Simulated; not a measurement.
# Molecular dynamics of SiH5F (part 1 of 4)

SiH5F, computed with RKS B3LYP/def2-SVP.

It belongs to a series of runs on one base structure; here: dynamics from the highest image of the converged band.

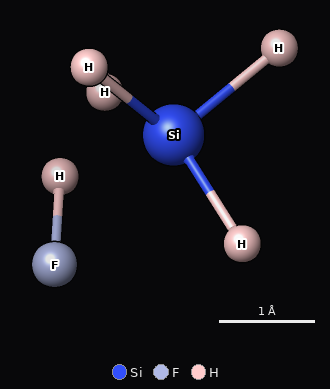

Fig. 1: The input geometry (ball-and-stick view, seen at a tilt). Bond lengths as drawn: F–H 1.16 Å and H–Si 1.48 to 1.50 Å.

The input
```yaml
crystal:
  periodic: [false, false, false]
  atoms:
    - { symbol: Si, position_ang: [-0.158366, -0.033234, -0.041209] }
    - { symbol: F, position_ang: [-0.198245, 0.449202, 1.862874] }
    - { symbol: H, position_ang: [1.291406, -0.292524, 0.185917] }
    - { symbol: H, position_ang: [-0.427937, 1.297603, -0.633987] }
    - { symbol: H, position_ang: [-0.540239, -1.098481, -1.024404] }
    - { symbol: H, position_ang: [-1.686677, -0.359633, 0.679232] }
    - { symbol: H, position_ang: [-1.214244, 0.037068, 1.483075] }
basis:
  gaussian: { orbitals: def2-SVP }
hamiltonian:
  xc: b3lyp
md:
  timestep: 0.5
  n_steps: 200
  ensemble: nve
  temperature: 100.0
  initial_velocities: maxwell_boltzmann
  seed: 11540
```

Run on 1 thread of Arm Neoverse V1, 24 GiB of memory available, shared host.

Launch command:
```bash
dft run input.yaml --threads 1 --pin off --max-ram 2048MiB --backend cpu --events-out ev --progress --plain --runs-dir out
```

Output
```
Engine: dft, aarch64-unknown-linux-gnu
Functional definition: B3LYP
  parameter a0 = 0.2
  parameter ax = 0.72
  parameter ac = 0.81
  exchange = (1 - a0 - ax)*slater_x + ax*b88_x + a0*exact_x
  correlation = (1 - ac)*vwn_rpa_c + ac*lyp_c
590 factors; integrals over basis functions are off by at most 5.7e-4 eV
mean field evaluation 1: about -10668.8989 eV, gradient 2.7e1 eV
mean field evaluation 2: about -10666.7761 eV, gradient 4.7e1 eV
mean field evaluation 4: about -10670.0646 eV, gradient 5.3e-1 eV
mean field evaluation 8: about -10670.0676 eV, gradient 3.8e-3 eV
mean field -10670.06757550 eV, -392.1177509680 hartree, gradient 7.5e-5 eV, S^2 0.000000; 0 other end points of the search recorded, 0 dependent functions left out
the calculation of the forces begins
reference -10670.06778238 eV, -392.1177585709 hartree; 14, 14 occupied and 43, 43 virtual orbitals, 590 factors
md step     0: t =     0.00 fs  T =   100.0 K  F+E_penalty+E_count = -10670.06757550 eV  E_kin = 0.064630 eV  conserved = -10670.00294550 eV  (19 SCF iters)
these checks for a lower state are left out or cut short: starts, cluster_reference, orbital_swaps, neighbouring_geometries, increment
590 factors; integrals over basis functions are off by at most 5.8e-4 eV
mean field evaluation 16: about -10670.0670 eV, gradient 5.5e-4 eV
mean field -10670.06701083 eV, -392.1177302167 hartree, gradient 9.9e-6 eV, S^2 0.000000; 0 other end points of the search recorded, 0 dependent functions left out
the calculation of the forces begins
reference -10670.06721778 eV, -392.1177378219 hartree; 14, 14 occupied and 43, 43 virtual orbitals, 590 factors
md step     1: t =     0.50 fs  T =    99.1 K  F+E_penalty+E_count = -10670.06701083 eV  E_kin = 0.064068 eV  conserved = -10670.00294328 eV  (20 SCF iters)
[... from here on the SCF iterations and repeated set-up lines of each step are left out, up to the last step ...]
md step     2: t =     1.00 fs  T =    96.5 K  F+E_penalty+E_count = -10670.06529652 eV  E_kin = 0.062361 eV  conserved = -10670.00293523 eV  (20 SCF iters)
md step     3: t =     1.50 fs  T =    92.3 K  F+E_penalty+E_count = -10670.06256188 eV  E_kin = 0.059639 eV  conserved = -10670.00292278 eV  (20 SCF iters)
md step     4: t =     2.00 fs  T =    86.8 K  F+E_penalty+E_count = -10670.05900551 eV  E_kin = 0.056098 eV  conserved = -10670.00290754 eV  (20 SCF iters)
md step     5: t =     2.50 fs  T =    80.4 K  F+E_penalty+E_count = -10670.05487007 eV  E_kin = 0.051979 eV  conserved = -10670.00289142 eV  (20 SCF iters)
md step     6: t =     3.00 fs  T =    73.6 K  F+E_penalty+E_count = -10670.05041235 eV  E_kin = 0.047536 eV  conserved = -10670.00287629 eV  (20 SCF iters)
md step     7: t =     3.50 fs  T =    66.5 K  F+E_penalty+E_count = -10670.04587413 eV  E_kin = 0.043010 eV  conserved = -10670.00286416 eV  (20 SCF iters)
md step     8: t =     4.00 fs  T =    59.7 K  F+E_penalty+E_count = -10670.04145580 eV  E_kin = 0.038601 eV  conserved = -10670.00285509 eV  (20 SCF iters)
md step     9: t =     4.50 fs  T =    53.3 K  F+E_penalty+E_count = -10670.03730324 eV  E_kin = 0.034453 eV  conserved = -10670.00284989 eV  (20 SCF iters)
md step    10: t =     5.00 fs  T =    47.4 K  F+E_penalty+E_count = -10670.03350018 eV  E_kin = 0.030652 eV  conserved = -10670.00284773 eV  (20 SCF iters)
md step    11: t =     5.50 fs  T =    42.1 K  F+E_penalty+E_count = -10670.03007599 eV  E_kin = 0.027227 eV  conserved = -10670.00284864 eV  (20 SCF iters)
md step    12: t =     6.00 fs  T =    37.4 K  F+E_penalty+E_count = -10670.02701730 eV  E_kin = 0.024166 eV  conserved = -10670.00285088 eV  (20 SCF iters)
md step    13: t =     6.50 fs  T =    33.2 K  F+E_penalty+E_count = -10670.02429012 eV  E_kin = 0.021437 eV  conserved = -10670.00285302 eV  (20 SCF iters)
md step    14: t =     7.00 fs  T =    29.4 K  F+E_penalty+E_count = -10670.02186159 eV  E_kin = 0.019008 eV  conserved = -10670.00285381 eV  (20 SCF iters)
md step    15: t =     7.50 fs  T =    26.1 K  F+E_penalty+E_count = -10670.01972032 eV  E_kin = 0.016868 eV  conserved = -10670.00285230 eV  (20 SCF iters)
md step    16: t =     8.00 fs  T =    23.3 K  F+E_penalty+E_count = -10670.01789129 eV  E_kin = 0.015043 eV  conserved = -10670.00284804 eV  (20 SCF iters)
md step    17: t =     8.50 fs  T =    21.0 K  F+E_penalty+E_count = -10670.01644297 eV  E_kin = 0.013602 eV  conserved = -10670.00284116 eV  (20 SCF iters)
md step    18: t =     9.00 fs  T =    19.6 K  F+E_penalty+E_count = -10670.01548568 eV  E_kin = 0.012653 eV  conserved = -10670.00283280 eV  (20 SCF iters)
md step    19: t =     9.50 fs  T =    19.1 K  F+E_penalty+E_count = -10670.01515864 eV  E_kin = 0.012335 eV  conserved = -10670.00282322 eV  (21 SCF iters)
md step    20: t =    10.00 fs  T =    19.8 K  F+E_penalty+E_count = -10670.01561423 eV  E_kin = 0.012800 eV  conserved = -10670.00281436 eV  (20 SCF iters)
md step    21: t =    10.50 fs  T =    21.9 K  F+E_penalty+E_count = -10670.01699293 eV  E_kin = 0.014185 eV  conserved = -10670.00280768 eV  (20 SCF iters)
md step    22: t =    11.00 fs  T =    25.7 K  F+E_penalty+E_count = -10670.01940046 eV  E_kin = 0.016596 eV  conserved = -10670.00280439 eV  (20 SCF iters)
md step    23: t =    11.50 fs  T =    31.1 K  F+E_penalty+E_count = -10670.02288873 eV  E_kin = 0.020084 eV  conserved = -10670.00280517 eV  (20 SCF iters)
md step    24: t =    12.00 fs  T =    38.1 K  F+E_penalty+E_count = -10670.02744549 eV  E_kin = 0.024636 eV  conserved = -10670.00280993 eV  (20 SCF iters)
md step    25: t =    12.50 fs  T =    46.7 K  F+E_penalty+E_count = -10670.03299598 eV  E_kin = 0.030178 eV  conserved = -10670.00281773 eV  (21 SCF iters)
md step    26: t =    13.00 fs  T =    56.6 K  F+E_penalty+E_count = -10670.03941761 eV  E_kin = 0.036591 eV  conserved = -10670.00282691 eV  (21 SCF iters)
md step    27: t =    13.50 fs  T =    67.7 K  F+E_penalty+E_count = -10670.04656659 eV  E_kin = 0.043731 eV  conserved = -10670.00283524 eV  (21 SCF iters)
md step    28: t =    14.00 fs  T =    79.6 K  F+E_penalty+E_count = -10670.05431271 eV  E_kin = 0.051473 eV  conserved = -10670.00283986 eV  (21 SCF iters)
md step    29: t =    14.50 fs  T =    92.4 K  F+E_penalty+E_count = -10670.06258000 eV  E_kin = 0.059740 eV  conserved = -10670.00283950 eV  (22 SCF iters)
md step    30: t =    15.00 fs  T =   106.1 K  F+E_penalty+E_count = -10670.07138006 eV  E_kin = 0.068549 eV  conserved = -10670.00283152 eV  (22 SCF iters)
md step    31: t =    15.50 fs  T =   120.7 K  F+E_penalty+E_count = -10670.08084447 eV  E_kin = 0.078029 eV  conserved = -10670.00281503 eV  (22 SCF iters)
md step    32: t =    16.00 fs  T =   136.9 K  F+E_penalty+E_count = -10670.09124136 eV  E_kin = 0.088451 eV  conserved = -10670.00278988 eV  (22 SCF iters)
md step    33: t =    16.50 fs  T =   155.1 K  F+E_penalty+E_count = -10670.10297889 eV  E_kin = 0.100222 eV  conserved = -10670.00275697 eV  (22 SCF iters)
md step    34: t =    17.00 fs  T =   176.2 K  F+E_penalty+E_count = -10670.11659234 eV  E_kin = 0.113874 eV  conserved = -10670.00271853 eV  (22 SCF iters)
md step    35: t =    17.50 fs  T =   201.2 K  F+E_penalty+E_count = -10670.13271315 eV  E_kin = 0.130036 eV  conserved = -10670.00267762 eV  (22 SCF iters)
md step    36: t =    18.00 fs  T =   231.1 K  F+E_penalty+E_count = -10670.15202242 eV  E_kin = 0.149383 eV  conserved = -10670.00263933 eV  (22 SCF iters)
md step    37: t =    18.50 fs  T =   267.0 K  F+E_penalty+E_count = -10670.17518481 eV  E_kin = 0.172577 eV  conserved = -10670.00260812 eV  (22 SCF iters)
md step    38: t =    19.00 fs  T =   309.7 K  F+E_penalty+E_count = -10670.20277605 eV  E_kin = 0.200186 eV  conserved = -10670.00259014 eV  (22 SCF iters)
md step    39: t =    19.50 fs  T =   359.9 K  F+E_penalty+E_count = -10670.23520471 eV  E_kin = 0.232615 eV  conserved = -10670.00258983 eV  (22 SCF iters)
md step    40: t =    20.00 fs  T =   417.8 K  F+E_penalty+E_count = -10670.27265768 eV  E_kin = 0.270049 eV  conserved = -10670.00260828 eV  (22 SCF iters)
md step    41: t =    20.50 fs  T =   483.5 K  F+E_penalty+E_count = -10670.31509931 eV  E_kin = 0.312459 eV  conserved = -10670.00264001 eV  (22 SCF iters)
md step    42: t =    21.00 fs  T =   556.5 K  F+E_penalty+E_count = -10670.36236204 eV  E_kin = 0.359691 eV  conserved = -10670.00267151 eV  (22 SCF iters)
md step    43: t =    21.50 fs  T =   636.9 K  F+E_penalty+E_count = -10670.41433821 eV  E_kin = 0.411651 eV  conserved = -10670.00268719 eV  (22 SCF iters)
md step    44: t =    22.00 fs  T =   724.9 K  F+E_penalty+E_count = -10670.47119669 eV  E_kin = 0.468519 eV  conserved = -10670.00267766 eV  (22 SCF iters)
md step    45: t =    22.50 fs  T =   821.3 K  F+E_penalty+E_count = -10670.53346802 eV  E_kin = 0.530814 eV  conserved = -10670.00265431 eV  (22 SCF iters)
md step    46: t =    23.00 fs  T =   927.1 K  F+E_penalty+E_count = -10670.60181325 eV  E_kin = 0.599162 eV  conserved = -10670.00265127 eV  (22 SCF iters)
md step    47: t =    23.50 fs  T =  1042.5 K  F+E_penalty+E_count = -10670.67648016 eV  E_kin = 0.673775 eV  conserved = -10670.00270477 eV  (22 SCF iters)
md step    48: t =    24.00 fs  T =  1166.6 K  F+E_penalty+E_count = -10670.75676976 eV  E_kin = 0.753951 eV  conserved = -10670.00281870 eV  (22 SCF iters)
md step    49: t =    24.50 fs  T =  1296.7 K  F+E_penalty+E_count = -10670.84099226 eV  E_kin = 0.838037 eV  conserved = -10670.00295479 eV  (21 SCF iters)
md step    50: t =    25.00 fs  T =  1429.7 K  F+E_penalty+E_count = -10670.92707144 eV  E_kin = 0.924016 eV  conserved = -10670.00305520 eV  (21 SCF iters)
md step    51: t =    25.50 fs  T =  1563.3 K  F+E_penalty+E_count = -10671.01343717 eV  E_kin = 1.010353 eV  conserved = -10670.00308368 eV  (21 SCF iters)
md step    52: t =    26.00 fs  T =  1696.7 K  F+E_penalty+E_count = -10671.09959939 eV  E_kin = 1.096552 eV  conserved = -10670.00304760 eV  (21 SCF iters)
md step    53: t =    26.50 fs  T =  1830.5 K  F+E_penalty+E_count = -10671.18606438 eV  E_kin = 1.183076 eV  conserved = -10670.00298888 eV  (21 SCF iters)
md step    54: t =    27.00 fs  T =  1966.2 K  F+E_penalty+E_count = -10671.27370761 eV  E_kin = 1.270749 eV  conserved = -10670.00295882 eV  (21 SCF iters)
md step    55: t =    27.50 fs  T =  2104.3 K  F+E_penalty+E_count = -10671.36298678 eV  E_kin = 1.359994 eV  conserved = -10670.00299301 eV  (21 SCF iters)
md step    56: t =    28.00 fs  T =  2244.0 K  F+E_penalty+E_count = -10671.45339285 eV  E_kin = 1.450298 eV  conserved = -10670.00309503 eV  (21 SCF iters)
md step    57: t =    28.50 fs  T =  2383.1 K  F+E_penalty+E_count = -10671.54340098 eV  E_kin = 1.540169 eV  conserved = -10670.00323214 eV  (20 SCF iters)
md step    58: t =    29.00 fs  T =  2518.4 K  F+E_penalty+E_count = -10671.63098521 eV  E_kin = 1.627639 eV  conserved = -10670.00334646 eV  (21 SCF iters)
md step    59: t =    29.50 fs  T =  2647.6 K  F+E_penalty+E_count = -10671.71450270 eV  E_kin = 1.711116 eV  conserved = -10670.00338622 eV  (21 SCF iters)
md step    60: t =    30.00 fs  T =  2769.8 K  F+E_penalty+E_count = -10671.79345061 eV  E_kin = 1.790102 eV  conserved = -10670.00334891 eV  (21 SCF iters)
md step    61: t =    30.50 fs  T =  2885.9 K  F+E_penalty+E_count = -10671.86847476 eV  E_kin = 1.865179 eV  conserved = -10670.00329538 eV  (21 SCF iters)
md step    62: t =    31.00 fs  T =  2997.2 K  F+E_penalty+E_count = -10671.94043194 eV  E_kin = 1.937119 eV  conserved = -10670.00331250 eV  (21 SCF iters)
md step    63: t =    31.50 fs  T =  3103.3 K  F+E_penalty+E_count = -10672.00909524 eV  E_kin = 2.005657 eV  conserved = -10670.00343827 eV  (21 SCF iters)
md step    64: t =    32.00 fs  T =  3201.3 K  F+E_penalty+E_count = -10672.07261469 eV  E_kin = 2.068995 eV  conserved = -10670.00361969 eV  (20 SCF iters)
md step    65: t =    32.50 fs  T =  3287.2 K  F+E_penalty+E_count = -10672.12827842 eV  E_kin = 2.124507 eV  conserved = -10670.00377177 eV  (21 SCF iters)
md step    66: t =    33.00 fs  T =  3357.6 K  F+E_penalty+E_count = -10672.17383633 eV  E_kin = 2.170000 eV  conserved = -10670.00383653 eV  (21 SCF iters)
md step    67: t =    33.50 fs  T =  3411.1 K  F+E_penalty+E_count = -10672.20839278 eV  E_kin = 2.204575 eV  conserved = -10670.00381783 eV  (20 SCF iters)
md step    68: t =    34.00 fs  T =  3448.2 K  F+E_penalty+E_count = -10672.23234696 eV  E_kin = 2.228575 eV  conserved = -10670.00377183 eV  (20 SCF iters)
md step    69: t =    34.50 fs  T =  3470.3 K  F+E_penalty+E_count = -10672.24657866 eV  E_kin = 2.242823 eV  conserved = -10670.00375530 eV  (22 SCF iters)
md step    70: t =    35.00 fs  T =  3477.9 K  F+E_penalty+E_count = -10672.25156026 eV  E_kin = 2.247764 eV  conserved = -10670.00379630 eV  (21 SCF iters)
md step    71: t =    35.50 fs  T =  3470.5 K  F+E_penalty+E_count = -10672.24685772 eV  E_kin = 2.242963 eV  conserved = -10670.00389431 eV  (21 SCF iters)
md step    72: t =    36.00 fs  T =  3446.1 K  F+E_penalty+E_count = -10672.23118938 eV  E_kin = 2.227188 eV  conserved = -10670.00400106 eV  (21 SCF iters)
md step    73: t =    36.50 fs  T =  3402.6 K  F+E_penalty+E_count = -10672.20315015 eV  E_kin = 2.199102 eV  conserved = -10670.00404859 eV  (21 SCF iters)
md step    74: t =    37.00 fs  T =  3339.4 K  F+E_penalty+E_count = -10672.16225940 eV  E_kin = 2.158279 eV  conserved = -10670.00398048 eV  (21 SCF iters)
md step    75: t =    37.50 fs  T =  3258.5 K  F+E_penalty+E_count = -10672.10979561 eV  E_kin = 2.105999 eV  conserved = -10670.00379636 eV  (21 SCF iters)
md step    76: t =    38.00 fs  T =  3164.6 K  F+E_penalty+E_count = -10672.04882792 eV  E_kin = 2.045274 eV  conserved = -10670.00355344 eV  (22 SCF iters)
md step    77: t =    38.50 fs  T =  3063.5 K  F+E_penalty+E_count = -10671.98330788 eV  E_kin = 1.979970 eV  conserved = -10670.00333779 eV  (22 SCF iters)
md step    78: t =    39.00 fs  T =  2960.7 K  F+E_penalty+E_count = -10671.91673444 eV  E_kin = 1.913532 eV  conserved = -10670.00320237 eV  (21 SCF iters)
md step    79: t =    39.50 fs  T =  2859.8 K  F+E_penalty+E_count = -10671.85137903 eV  E_kin = 1.848260 eV  conserved = -10670.00311950 eV  (21 SCF iters)
md step    80: t =    40.00 fs  T =  2762.9 K  F+E_penalty+E_count = -10671.78869457 eV  E_kin = 1.785678 eV  conserved = -10670.00301608 eV  (22 SCF iters)
md step    81: t =    40.50 fs  T =  2673.0 K  F+E_penalty+E_count = -10671.73040531 eV  E_kin = 1.727561 eV  conserved = -10670.00284467 eV  (21 SCF iters)
md step    82: t =    41.00 fs  T =  2594.2 K  F+E_penalty+E_count = -10671.67922349 eV  E_kin = 1.676602 eV  conserved = -10670.00262129 eV  (22 SCF iters)
md step    83: t =    41.50 fs  T =  2531.7 K  F+E_penalty+E_count = -10671.63862736 eV  E_kin = 1.636219 eV  conserved = -10670.00240815 eV  (21 SCF iters)
md step    84: t =    42.00 fs  T =  2490.6 K  F+E_penalty+E_count = -10671.61192781 eV  E_kin = 1.609655 eV  conserved = -10670.00227242 eV  (21 SCF iters)
md step    85: t =    42.50 fs  T =  2474.0 K  F+E_penalty+E_count = -10671.60122147 eV  E_kin = 1.598965 eV  conserved = -10670.00225689 eV  (21 SCF iters)
md step    86: t =    43.00 fs  T =  2482.4 K  F+E_penalty+E_count = -10671.60671912 eV  E_kin = 1.604355 eV  conserved = -10670.00236408 eV  (21 SCF iters)
md step    87: t =    43.50 fs  T =  2513.0 K  F+E_penalty+E_count = -10671.62672016 eV  E_kin = 1.624171 eV  conserved = -10670.00254935 eV  (21 SCF iters)
md step    88: t =    44.00 fs  T =  2561.6 K  F+E_penalty+E_count = -10671.65827947 eV  E_kin = 1.655534 eV  conserved = -10670.00274574 eV  (21 SCF iters)
md step    89: t =    44.50 fs  T =  2623.2 K  F+E_penalty+E_count = -10671.69825951 eV  E_kin = 1.695369 eV  conserved = -10670.00289052 eV  (22 SCF iters)
md step    90: t =    45.00 fs  T =  2694.3 K  F+E_penalty+E_count = -10671.74430495 eV  E_kin = 1.741346 eV  conserved = -10670.00295855 eV  (20 SCF iters)
md step    91: t =    45.50 fs  T =  2773.0 K  F+E_penalty+E_count = -10671.79519117 eV  E_kin = 1.792200 eV  conserved = -10670.00299159 eV  (21 SCF iters)
md step    92: t =    46.00 fs  T =  2858.0 K  F+E_penalty+E_count = -10671.85021262 eV  E_kin = 1.847152 eV  conserved = -10670.00306044 eV  (22 SCF iters)
md step    93: t =    46.50 fs  T =  2947.3 K  F+E_penalty+E_count = -10671.90807726 eV  E_kin = 1.904865 eV  conserved = -10670.00321239 eV  (20 SCF iters)
md step    94: t =    47.00 fs  T =  3037.0 K  F+E_penalty+E_count = -10671.96622385 eV  E_kin = 1.962806 eV  conserved = -10670.00341798 eV  (21 SCF iters)
md step    95: t =    47.50 fs  T =  3121.9 K  F+E_penalty+E_count = -10672.02128027 eV  E_kin = 2.017687 eV  conserved = -10670.00359288 eV  (22 SCF iters)
md step    96: t =    48.00 fs  T =  3197.7 K  F+E_penalty+E_count = -10672.07032115 eV  E_kin = 2.066650 eV  conserved = -10670.00367093 eV  (22 SCF iters)
md step    97: t =    48.50 fs  T =  3262.0 K  F+E_penalty+E_count = -10672.11190070 eV  E_kin = 2.108258 eV  conserved = -10670.00364283 eV  (22 SCF iters)
md step    98: t =    49.00 fs  T =  3315.3 K  F+E_penalty+E_count = -10672.14620273 eV  E_kin = 2.142647 eV  conserved = -10670.00355607 eV  (22 SCF iters)
md step    99: t =    49.50 fs  T =  3358.9 K  F+E_penalty+E_count = -10672.17434558 eV  E_kin = 2.170873 eV  conserved = -10670.00347249 eV  (21 SCF iters)
md step   100: t =    50.00 fs  T =  3394.7 K  F+E_penalty+E_count = -10672.19740942 eV  E_kin = 2.193969 eV  conserved = -10670.00344039 eV  (22 SCF iters)
md step   101: t =    50.50 fs  T =  3422.9 K  F+E_penalty+E_count = -10672.21567886 eV  E_kin = 2.212203 eV  conserved = -10670.00347568 eV  (22 SCF iters)
md step   102: t =    51.00 fs  T =  3442.5 K  F+E_penalty+E_count = -10672.22842000 eV  E_kin = 2.224868 eV  conserved = -10670.00355175 eV  (22 SCF iters)
md step   103: t =    51.50 fs  T =  3451.4 K  F+E_penalty+E_count = -10672.23428693 eV  E_kin = 2.230672 eV  conserved = -10670.00361496 eV  (22 SCF iters)
md step   104: t =    52.00 fs  T =  3448.2 K  F+E_penalty+E_count = -10672.23215492 eV  E_kin = 2.228544 eV  conserved = -10670.00361054 eV  (21 SCF iters)
md step   105: t =    52.50 fs  T =  3432.6 K  F+E_penalty+E_count = -10672.22198087 eV  E_kin = 2.218465 eV  conserved = -10670.00351547 eV  (25 SCF iters)
md step   106: t =    53.00 fs  T =  3406.7 K  F+E_penalty+E_count = -10672.20512983 eV  E_kin = 2.201762 eV  conserved = -10670.00336756 eV  (22 SCF iters)
md step   107: t =    53.50 fs  T =  3373.9 K  F+E_penalty+E_count = -10672.18377751 eV  E_kin = 2.180529 eV  conserved = -10670.00324831 eV  (22 SCF iters)
md step   108: t =    54.00 fs  T =  3336.6 K  F+E_penalty+E_count = -10672.15967247 eV  E_kin = 2.156451 eV  conserved = -10670.00322109 eV  (22 SCF iters)
```

The B3LYP/def2-SVP dynamics run behind this (7 atoms in its input) took 3.8 min of wall time on one thread of Arm Neoverse V1. The machine was shared with other jobs. The program was a development build.
